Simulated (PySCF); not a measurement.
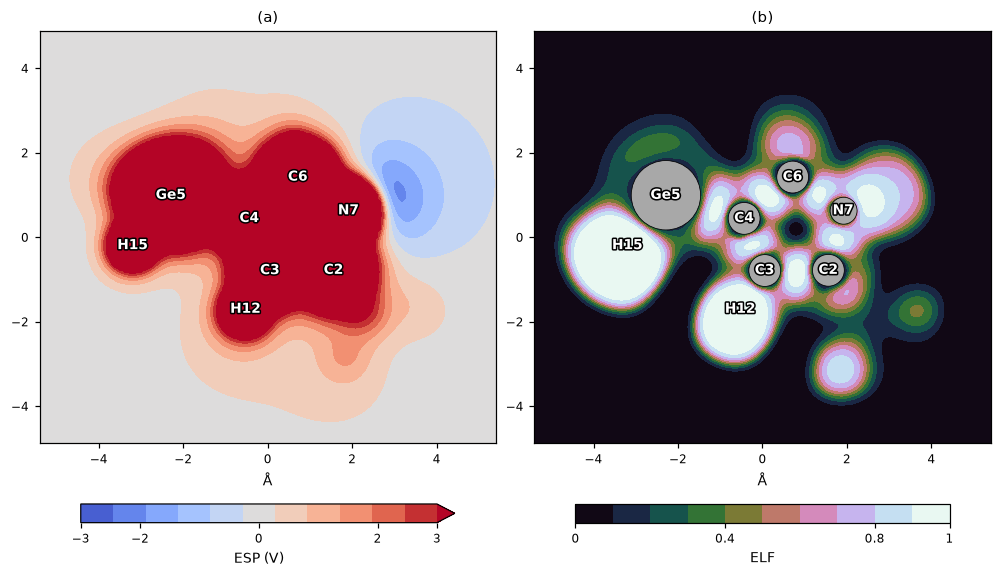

Figure. C5H11GeN. (a) molecular electrostatic potential; (b) electron localisation function on the plane of atoms C2, C3 and C4. Grey discs cover the atomic cores in the ELF map.

Geometry: GFN2-xTB.

Computed with B3LYP/def2-SVPD, SCF density, gas phase (PySCF).

Input file:

```
{"job": {"kind": "uv", "xc": "B3LYP", "basis": "def2-SVPD", "nstates": 8, "ntriplets": 3}, "charge": 0, "multiplicity": 1}
C     -2.425813     0.847995    -0.063482
C     -1.220592     0.273618     0.672510
C      0.090823     0.870333     0.229741
C      0.986989    -0.073076    -0.030285
Ge     2.818721     0.150818    -0.601265
C      0.365700    -1.422778     0.233183
N     -1.056680    -1.170146     0.457793
H     -2.323867     0.692079    -1.136780
H     -3.337757     0.363306     0.277001
H     -2.507996     1.915868     0.124708
H     -1.349271     0.444830     1.753750
H      0.235760     1.934292     0.156406
H      3.762499    -0.506001     0.352792
H      3.042061    -0.480651    -1.938954
H      3.163842     1.598438    -0.700453
H      0.802976    -1.855946     1.143724
H      0.536557    -2.129135    -0.584241
H     -1.592710    -1.447524    -0.357804
```

Command:

```sh
OMP_NUM_THREADS=1 python probes_run.py task.json out
```

Question: What do the fields say about this system?

Answer: The plane passes through C, Ge, N and H nuclei. C–C (1.33 Å): the ELF peaks at about 0.90 between the atoms: a multiple bond. C–N (1.46 Å): the ELF peaks at about 0.95 between the atoms; a covalent bond. C–Ge (1.93 Å): the ELF peaks at about 0.95 in the valence shell of C, 0.7 Å from its nucleus, and is about 0.70 at the midpoint. C–C (1.51 Å): the ELF peaks at about 0.95 between the atoms (a shared electron pair). C–H (1.08 Å): the ELF climbs to about 1 towards the hydrogen, as it does in any bond to H: an ordinary covalent bond to hydrogen. The ELF also peaks beside N7, away from the bonds: lone-pair regions. Outside the dense part of the molecule the potential is most negative (−2.0 V) near N7.

The TDDFT B3LYP/def2-SVPD run behind this (18 atoms in its input) needed 2.1 min on one thread of Arm Neoverse N1, with a peak memory of 0.98 GiB. The host was shared with other jobs, which can slow a run.
